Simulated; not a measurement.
# GeH4O3···H2: what the fields show

Input

```
crystal:
  periodic: [false, false, false]
  atoms:
    - { symbol: Ge, position_ang: [0.0, 0.0, 0.0] }
    - { symbol: H, position_ang: [0.0, 0.0, 1.9] }
    - { symbol: O, position_ang: [1.6691, 0.0, -0.5894] }
    - { symbol: H, position_ang: [1.9855, -0.9521, -0.7061] }
    - { symbol: O, position_ang: [-0.8337, 1.4443, -0.5894] }
    - { symbol: H, position_ang: [-1.7915, 1.2136, -0.8118] }
    - { symbol: H, position_ang: [-0.73, -1.2648, -0.5162] }
    - { symbol: O, position_ang: [1.0856, 1.6372, 0.6527] }
    - { symbol: H, position_ang: [1.8625, 1.3234, 1.2167] }
    - { symbol: H, position_ang: [0.5492, 0.8282, 1.8011] }
basis:
  gaussian: { orbitals: def2-mTZVP }
hamiltonian:
  xc: r2scan
  dispersion: d4
relax:
  f_tol: 0.15
  max_steps: 25
  restrain:
    - { distance: [0, 7], at: 1.77, k: 30.0 }
    - { distance: [9, 1], at: 0.66, k: 30.0 }
    - { distance: [0, 1], at: 2.75, k: 30.0 }
    - { distance: [9, 7], at: 2.21, k: 30.0 }
output:
  orbitals: {}
```

Run with:

```sh
dft run input.yaml --threads 4 --pin off --max-ram 5120MiB --backend cpu --events-out ev --progress --plain --runs-dir out
```

The fields are those of the run's last geometry, not of the input's.

Not at a stationary point (largest force 1.4 eV/Å).

The calculation used RKS r2SCAN-D4/def2-mTZVP.

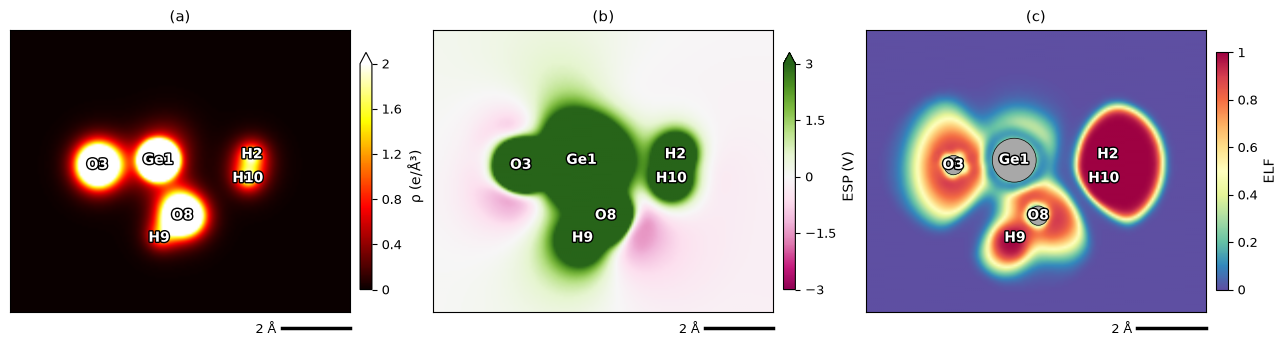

Figure 1. (a) total electron density; (b) electrostatic potential; (c) ELF on the plane of atoms O3, Ge1 and O8. Grey discs cover the atomic cores in the ELF map.

What do the fields say about this system?

Answer.
- The section cuts through Ge, H and O sites.
- Ge1···H10 (2.69 Å): the density falls to about 0.08 e/Å³ on the way; the ELF dips to about 0.05 between them.
- Ge–O (1.78 Å): ρ is about 0.96 e/Å³ halfway; the ELF peaks at about 0.85 in the valence shell of O, 0.6 Å from its nucleus, and is about 0.35 at the midpoint.
- H–H (0.71 Å): ρ is about 1.8 e/Å³ halfway; the ELF peaks at about 1 between the atoms (an ordinary covalent bond to hydrogen).
- O–H (0.97 Å): the density is about 3.6 e/Å³ at the midpoint; the ELF climbs to about 1 towards the hydrogen, as it does in any bond to H (a covalent bond by its length).
- The ELF also peaks beside O8 and O3, away from the bonds: lone-pair regions.
- Outside the dense part of the complex the potential is most negative (−1.5 V) near O8.

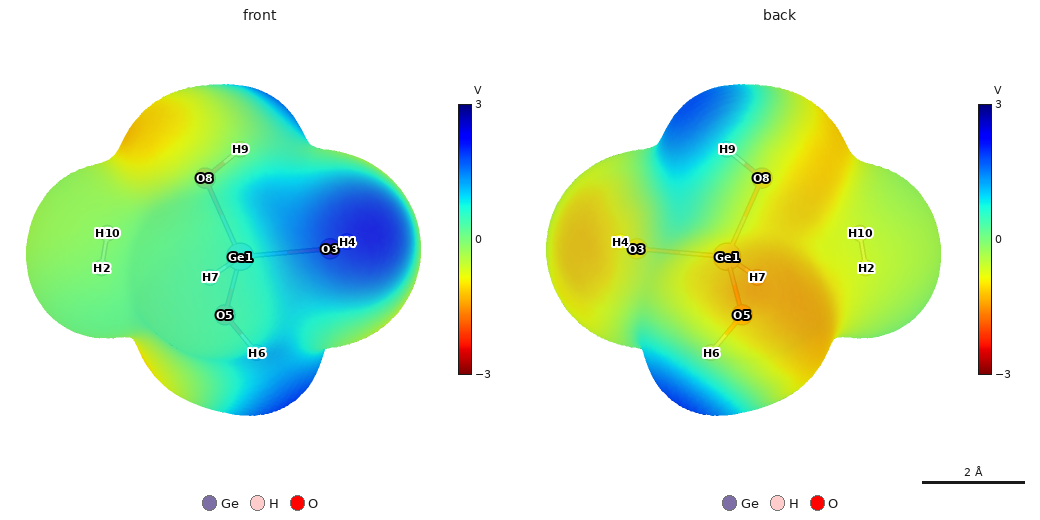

Figure 2. The molecular electrostatic potential painted on the density surface at 0.001 e/bohr³, seen from the front and from behind; red is negative and blue positive.

Which sites attract a positive test charge, and which a negative one?

Answer. A positive charge is drawn to the negative regions and a negative charge to the positive ones. The most negative region (about −1.4 V) lies over O5, the most positive (about +2.1 V) over H4. O5 is a likely acceptor of a hydrogen bond.

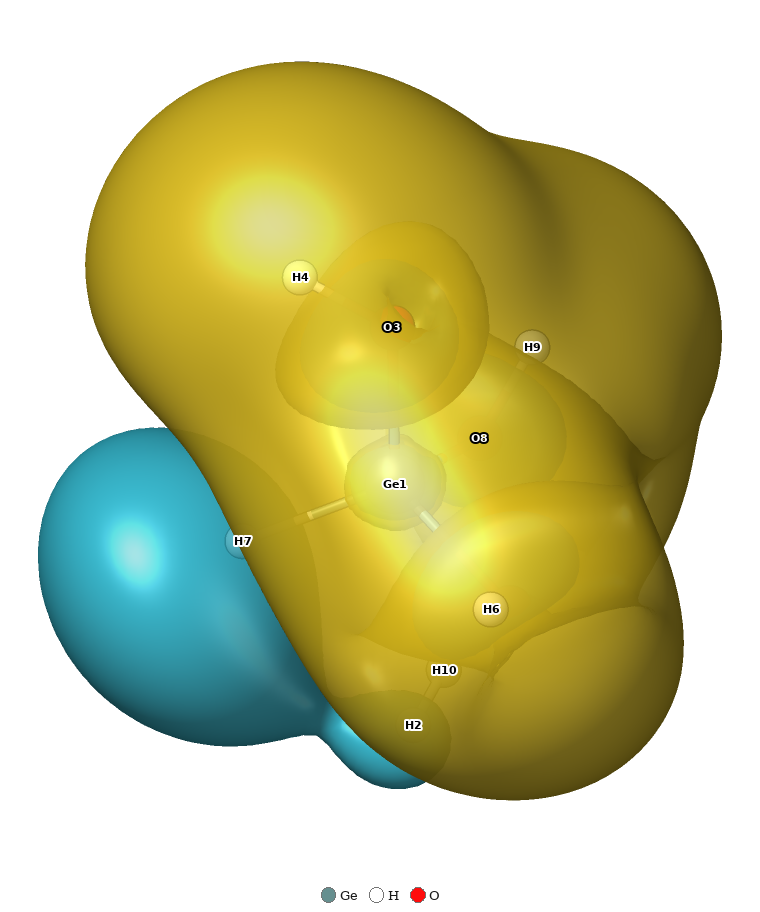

Figure 3. One frontier orbital at ±0.04 Å⁻³ᐟ² (yellow and cyan are the two phases), seen at an oblique angle.

Which orbital is it: HOMO or LUMO?

Answer. The LUMO, at −0.24 eV. By Hirshfeld shares it lies mainly on Ge1 (about 30 %), O3 (about 15 %), H4 (about 10 %), H7 (about 10 %), O5 (about 10 %) and O8 (about 10 %).

Run time: the r2SCAN-D4/def2-mTZVP relaxation behind this (10 atoms in its input) took 50 s (wall time) on 4 threads of Arm Neoverse V2, with a peak memory of 0.19 GiB. The host was shared, and the program was a development build.
